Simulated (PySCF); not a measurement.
**TbH₂: relaxation and vibrations of the quartet**

Where does quartet TbH₂ go from a linear start, is the end point a minimum, and what are its modes, charges and moments?

Program: PySCF 2.14.0. Level of theory: PBE0, basis Tb def2-TZVP with ECP28, H def2-TZVP, scalar-relativistic core potentials, no spin–orbit coupling, density fitting. These are calculated values, not measurements.

## Step 1: Where the work starts

3 atoms, charge 0, spin multiplicity 4.

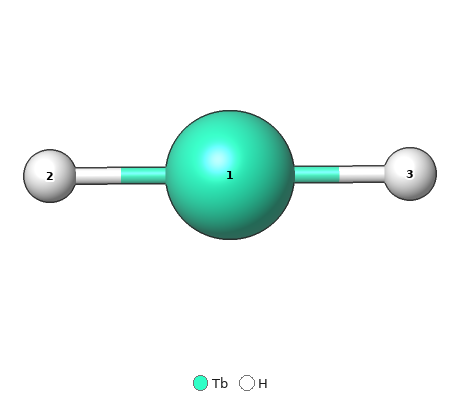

The starting geometry (terbium teal, hydrogen white); atoms are numbered from 1 in the order of the file.

Coordinates in bohr (charge 0 multiplicity 4):
```
Tb    0.0000    0.0000    0.0000
H     0.0000    0.0000    3.7795
H     0.0000    0.0000   -3.7795
```

## Step 2: Linear start, quartet: relaxation

The steps below are one call of a driver around PySCF. For each, scf.py gives the equivalent set-up of the SCF; relaxations use the driver's own optimiser. Before each start the driver seeks the lowest SCF state from one or more starting densities and follows internal instabilities, so scf.py alone need not reach the same state.

The program finds D∞h symmetry in the start, which this walk keeps. Threshold on the gradient: 0.0003 Eh/bohr, with a further test on the energy change.

scf.py

```python
from pyscf import gto, scf, dft
mol = gto.M(atom='''
Tb     0.000000     0.000000     0.000000
H      0.000000     0.000000     2.000000
H      0.000000     0.000000    -2.000000''',
    basis={'Tb': 'def2-TZVP', 'H': 'def2-TZVP'},
    ecp={'Tb': 'def2-TZVP'},
    charge=0, spin=3)
mf = dft.UKS(mol, xc='PBE0')
mf.grids.atom_grid = (50, 194)
aux = {'Tb': 'def2-universal-JKFIT', 'H': 'def2-universal-JKFIT'}
mf = mf.density_fit(auxbasis=aux)
mf.kernel()
```

The optimiser's trace:

| step | energy (Eh) | change (kJ/mol) | largest symmetric gradient (Eh/bohr) |
| --- | --- | --- | --- |
| 0 | -825.414690 | 0.00 | 0.02163 |
| 1 | -825.417746 | -8.03 | 0.01369 |
| 2 | -825.420039 | -14.04 | 0.00264 |
| 3 | -825.420141 | -14.31 | 0.00034 |
| 4 | -825.420143 | -14.32 | 0.00001 |

The walk ran for 14 s (4 threads, shared host).

Positions (Å) and forces (eV/Å) along the way:

```
step 0
Tb   0.000   0.000   0.000   0.000   0.000   0.000
H    0.000   0.000   2.000   0.000   0.000   1.112
H    0.000   0.000  -2.000   0.000   0.000  -1.112
step 1
Tb   0.000   0.000   0.000   0.000   0.000   0.000
H    0.000   0.000   2.046   0.000   0.000   0.704
H    0.000   0.000  -2.046   0.000   0.000  -0.704
step 2
Tb   0.000   0.000   0.000   0.000   0.000   0.000
H    0.000   0.000   2.122   0.000   0.000   0.136
H    0.000   0.000  -2.122   0.000   0.000  -0.136
step 3
Tb   0.000   0.000   0.000   0.000   0.000   0.000
H    0.000   0.000   2.140   0.000   0.000   0.018
H    0.000   0.000  -2.140   0.000   0.000  -0.018
step 4
Tb   0.000   0.000   0.000   0.000   0.000   0.000
H    0.000   0.000   2.143   0.000   0.000   0.001
H    0.000   0.000  -2.143   0.000   0.000  -0.001
```

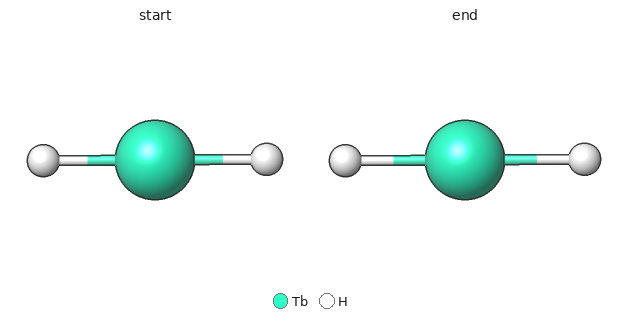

Start and end of the relaxation.

After 4 steps and 14.3 kJ/mol it ends at D∞h: Tb–H 2.143 Å (×2); H–Tb–H 180.0°.

## Step 3: Hessian and properties

The point is checked on the finer grid, and tightened if its gradient asks for it. The Hessian and the dipole derivatives come from central differences of analytic gradients, with steps of 0.01 bohr.

Edit scf.py of step 2 so:

```diff
@@ -4,2 +4,2 @@
-H      0.000000     0.000000     2.000000
-H      0.000000     0.000000    -2.000000''',
+H     -0.000000    -0.000000     2.143005
+H      0.000000     0.000000    -2.143005''',
@@ -10 +10 @@
-mf.grids.atom_grid = (50, 194)
+mf.grids.atom_grid = (75, 302)
```

The driver hands on the density of the step before, so the log starts near convergence.

SCF at the final geometry:

```text
init E= -825.419356857582
[... the frontier-level lines of each cycle are left out ...]
cycle= 1 E= -825.419356355846  delta_E= 5.02e-07  |g|= 0.00214  |ddm|= 0.000928
cycle= 2 E= -825.419208939565  delta_E= 0.000147  |g|= 0.0367  |ddm|= 0.0159
cycle= 3 E= -825.419356859376  delta_E= -0.000148  |g|= 2.14e-05  |ddm|= 0.015
cycle= 4 E= -825.41935685944  delta_E= -6.45e-11  |g|= 1.69e-05  |ddm|= 1.88e-05
cycle= 5 E= -825.419356859518  delta_E= -7.8e-11  |g|= 3.83e-06  |ddm|= 9.09e-06
Extra cycle  E= -825.419356859401  delta_E= 1.17e-10  |g|= 3.88e-05  |ddm|= 1.82e-05
converged SCF energy = -825.419356859401  <S^2> = 5.7923066  2S+1 = 4.9162207
```

The whole step took 28 s.

Geometry: D∞h; Tb–H 2.143 Å (×2); H–Tb–H 180.0°.

Harmonic modes (main isotopes):

```tsv
ω (cm⁻¹)	IR (km/mol)	type
357i	792	bend
355i	778	bend
1134	1503	stretch
1302	0.0	stretch
```

2 modes are imaginary, the largest at 357i cm⁻¹: a saddle point, not a minimum.

The SCF density has lower symmetry than the nuclear frame, so the modes carry no labels; pairs that should be degenerate can split.

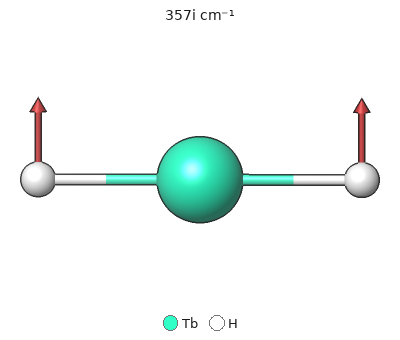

The imaginary mode, as arrows.

Properties at this point:

```yaml
Dipole_moment: 0.00 D
Highest_occupied_level: -5.35 eV
Lowest_empty_level: -1.94 eV
Rotational_constants: 1.821 cm⁻¹
Zero-point_energy_real_modes: 14.6 kJ/mol
Principal_polarisabilities: 43.3, 44.0, 66.3 bohr³
Principal_traceless_quadrupole_moments_about_the_centre_of_mass: -28.03, 13.88, 14.16 D Å
Spin_squared_⟨S²⟩: 5.792
```

Charges (e) and bond orders:

```
atom  Mulliken  Löwdin  polar tensor  spin (Mulliken)  Mayer order to Tb1
 Tb1      0.64    0.55          1.43             3.09                   –
H2,3     -0.32   -0.28         -0.71            -0.04                0.84
```

Mulliken populations on Tb1 (outside its core potential): s 5.27, p 12.47, d 10.58, f 8.03.

## Step 4: Leaving the saddle point

The atoms are moved a little along the softest imaginary mode and relaxed again.

The program finds C2v symmetry in the start, which this walk keeps. Threshold on the gradient: 0.0003 Eh/bohr, with a further test on the energy change.

Edit scf.py of step 3 so:

```diff
@@ -3,3 +3,3 @@
-Tb     0.000000     0.000000     0.000000
-H     -0.000000    -0.000000     2.143005
-H      0.000000     0.000000    -2.143005''',
+Tb    -0.000942     0.001195     0.000000
+H      0.074265    -0.094259     2.143005
+H      0.074265    -0.094259    -2.143005''',
@@ -10 +10 @@
-mf.grids.atom_grid = (75, 302)
+mf.grids.atom_grid = (50, 194)
```

Energy and gradient, step by step:

| step | energy (Eh) | change (kJ/mol) | largest symmetric gradient (Eh/bohr) |
| --- | --- | --- | --- |
| 0 | -825.420396 | 0.00 | 0.00167 |
| 1 | -825.420537 | -0.37 | 0.00206 |
| 2 | -825.420742 | -0.91 | 0.00246 |
| 3 | -825.421032 | -1.67 | 0.00285 |
| 4 | -825.421422 | -2.69 | 0.00316 |
| 5 | -825.421910 | -3.98 | 0.00332 |
| 6 | -825.422471 | -5.45 | 0.00327 |
| 7 | -825.423060 | -6.99 | 0.00357 |
| 8 | -825.424853 | -11.70 | 0.00993 |
| 9 | -825.425451 | -13.27 | 0.00683 |
| 10 | -825.426037 | -14.81 | 0.00524 |
| 11 | -825.427249 | -17.99 | 0.00051 |
| 12 | -825.427292 | -18.11 | 0.00018 |
| 13 | -825.427293 | -18.11 | 0.00003 |

The walk took 38 s.

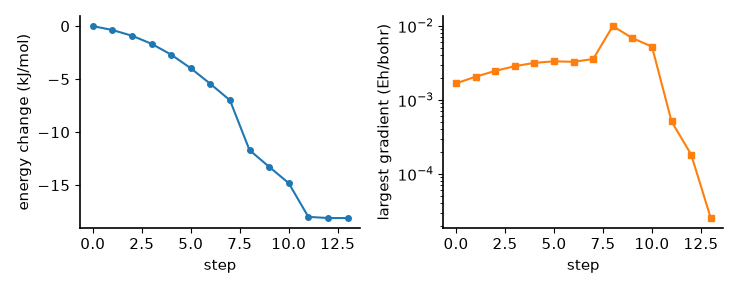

How energy and gradient fall.

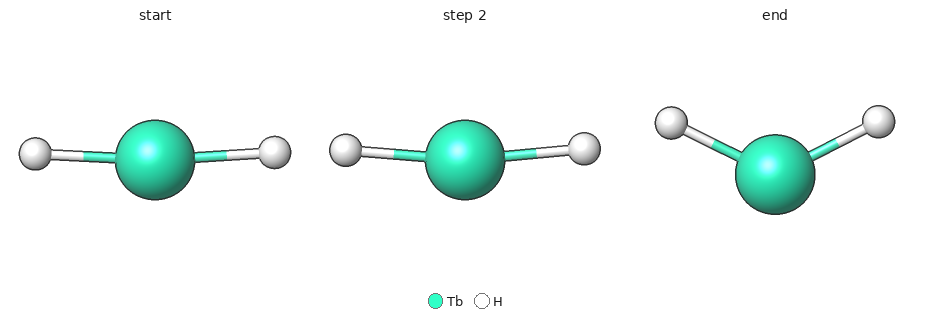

The geometry along the walk, at one scale.

It settles in C2v symmetry, 18.1 kJ/mol below the start, after 13 steps: Tb–H 2.079 Å (×2); H–Tb–H 126.5°.

## Step 5: Is it a minimum? Harmonic modes

As before: finer grid, then central differences.

Edit scf.py of step 4 so:

```diff
@@ -3,3 +3,3 @@
-Tb    -0.000942     0.001195     0.000000
-H      0.074265    -0.094259     2.143005
-H      0.074265    -0.094259    -2.143005''',
+Tb    -0.007254     0.009207     0.000000
+H      0.571934    -0.725908     1.856255
+H      0.571934    -0.725908    -1.856255''',
@@ -10 +10 @@
-mf.grids.atom_grid = (50, 194)
+mf.grids.atom_grid = (75, 302)
```

Log of the central SCF (cycles and frontier levels):

```text
init E= -825.426500048046
[... the frontier-level lines of each cycle are left out ...]
cycle= 1 E= -825.426499999497  delta_E= 4.85e-08  |g|= 0.000667  |ddm|= 0.000279
cycle= 2 E= -825.426483935344  delta_E= 1.61e-05  |g|= 0.0121  |ddm|= 0.00503
cycle= 3 E= -825.426500048825  delta_E= -1.61e-05  |g|= 1.38e-05  |ddm|= 0.00476
cycle= 4 E= -825.426500048994  delta_E= -1.69e-10  |g|= 8.18e-06  |ddm|= 1.12e-05
cycle= 5 E= -825.426500050274  delta_E= -1.28e-09  |g|= 9.23e-06  |ddm|= 8.3e-05
cycle= 6 E= -825.426500052397  delta_E= -2.12e-09  |g|= 6.6e-06  |ddm|= 0.000166
cycle= 7 E= -825.426500054073  delta_E= -1.68e-09  |g|= 5.47e-06  |ddm|= 0.000185
cycle= 8 E= -825.426500055044  delta_E= -9.71e-10  |g|= 9.09e-06  |ddm|= 0.000153
cycle= 9 E= -825.426500055392  delta_E= -3.48e-10  |g|= 2.82e-06  |ddm|= 7.2e-05
cycle= 10 E= -825.42650005556  delta_E= -1.68e-10  |g|= 6.38e-06  |ddm|= 4.12e-05
cycle= 11 E= -825.426500055841  delta_E= -2.81e-10  |g|= 3.13e-06  |ddm|= 9.05e-05
cycle= 12 E= -825.4265000559  delta_E= -5.92e-11  |g|= 3.08e-06  |ddm|= 2.95e-05
Extra cycle  E= -825.426500055623  delta_E= 2.77e-10  |g|= 5.07e-05  |ddm|= 2.13e-05
converged SCF energy = -825.426500055623  <S^2> = 5.8006923  2S+1 = 4.919631
```

The whole step took 31 s.

Geometry: C2v; Tb–H 2.079 Å (×2); H–Tb–H 126.5°.

Modes, for the most abundant isotopes:

```tsv
ω (cm⁻¹)	IR (km/mol)	μ (u)	type
382	271	1.02	bend
1234	1115	1.02	stretch
1310	180	1.01	stretch
```

Every mode is real; the point is a minimum.

The SCF density has lower symmetry than the nuclear frame, so the modes carry no labels.

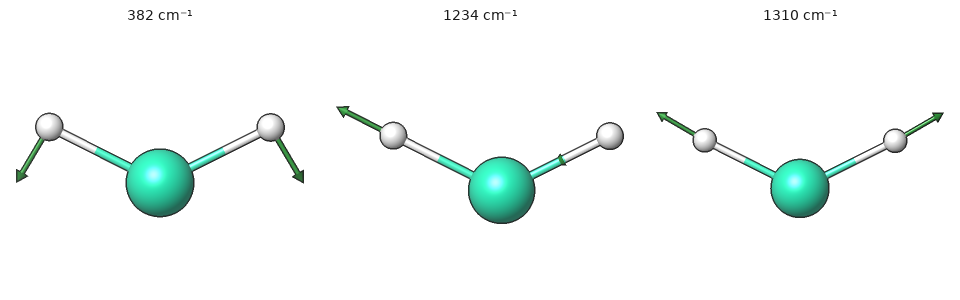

Displacements of 3 of the modes, as arrows (one member where a mode is degenerate).

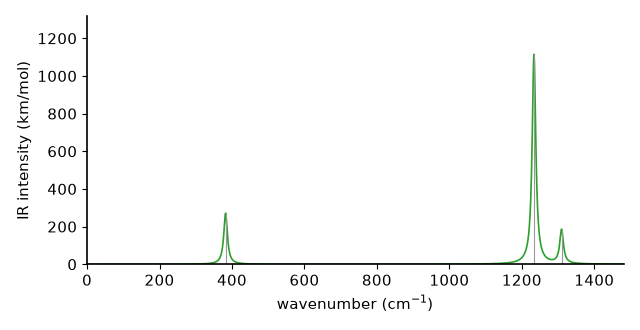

The harmonic infrared spectrum (widths in cm⁻¹). Lines are broadened to a width of 12 cm⁻¹ (Lorentzian).

Constants and moments:

| Property | Result |
| --- | --- |
| Dipole moment | 4.79 D |
| Highest occupied level | -5.04 eV |
| Lowest empty level | -1.70 eV |
| Rotational constants | 9.67, 2.427, 1.94 cm⁻¹ |
| Zero-point energy | 17.5 kJ/mol |
| Principal polarisabilities | 44.7, 46.2, 63.6 bohr³ |
| Principal traceless quadrupole moments about the centre of mass | -17.30, 5.12, 12.18 D Å |
| Entropy at 298.15 K and 1 bar (electronic part: spin only) | 250.4 J/(mol K) |
| Heat capacity Cp at 298.15 K | 40.9 J/(mol K) |
| Enthalpy at 298.15 K above 0 K | 10.84 kJ/mol |
| Rotational symmetry number | 2 |
| Spin squared ⟨S²⟩ | 5.801 |

Populations by atom (charges in e):

```csv
atom,Mulliken,Löwdin,polar tensor,spin (Mulliken),Mayer order to Tb1
Tb1,0.62,0.50,1.19,3.12,–
"H2,3",-0.31,-0.25,-0.59,-0.06,0.87
```

Mulliken populations on Tb1 (outside its core potential): s 5.27, p 12.32, d 10.76, f 8.02.

## Step 6: The points found, side by side

| spin | group | bonds | imaginary modes (cm⁻¹) | ΔE (kJ/mol) | with zero-point energy |
| --- | --- | --- | --- | --- | --- |
| broken-symmetry (Ms = 3/2) | C2v (density of lower symmetry) | Tb–H 2.079 Å (×2) | none | 0.0 | 0.0 |
| broken-symmetry (Ms = 3/2) | D∞h (density of lower symmetry) | Tb–H 2.143 Å (×2) | 357i, 355i | 18.8 | – |

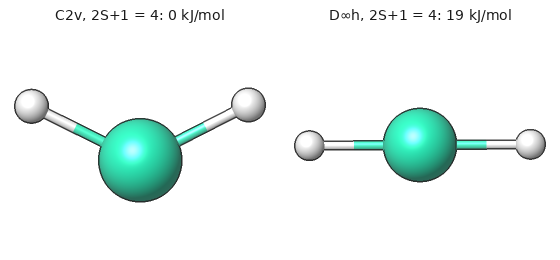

The points, lowest first (terbium teal, hydrogen white).

## Step 7: Outcome

| quantity | value |
| --- | --- |
| minimum | broken-symmetry (Ms = 3/2), C2v |
| geometry | Tb–H 2.079 Å (×2); H–Tb–H 126.5° |
| wavenumbers (cm⁻¹) | 382, 1234, 1310 |
| dipole moment | 4.79 D |
| highest occupied, lowest empty level (either spin) | -5.04, -1.70 eV |
| polar-tensor charge of Tb1 | +1.19 e |
| zero-point energy | 17.5 kJ/mol |
| entropy at 298.15 K | 250.4 J/(mol K) |
| ⟨S²⟩ | 5.801 |

The linear start (D∞h) ends in a minimum of C2v symmetry, after a stop at a second-order saddle point 18.8 kJ/mol higher, from which it was pushed off along an imaginary mode. The determinant is spin-contaminated (⟨S²⟩ = 5.80 against 3.75), so it is no pure spin state. The strongest infrared band lies at 1234 cm⁻¹ (stretch). Only this shape and spin were tried, so other structures or states may lie lower. The determinant is spin-contaminated (⟨S²⟩ = 5.80, pure value 3.75). The SCF density has lower symmetry than the nuclear frame. Open d and f shells are described by one determinant, and the ground state may have another occupation or spin. Spin–orbit coupling, left out here, can matter for elements this heavy.

The search up to here ran for 3.3 min (4 threads, shared host).
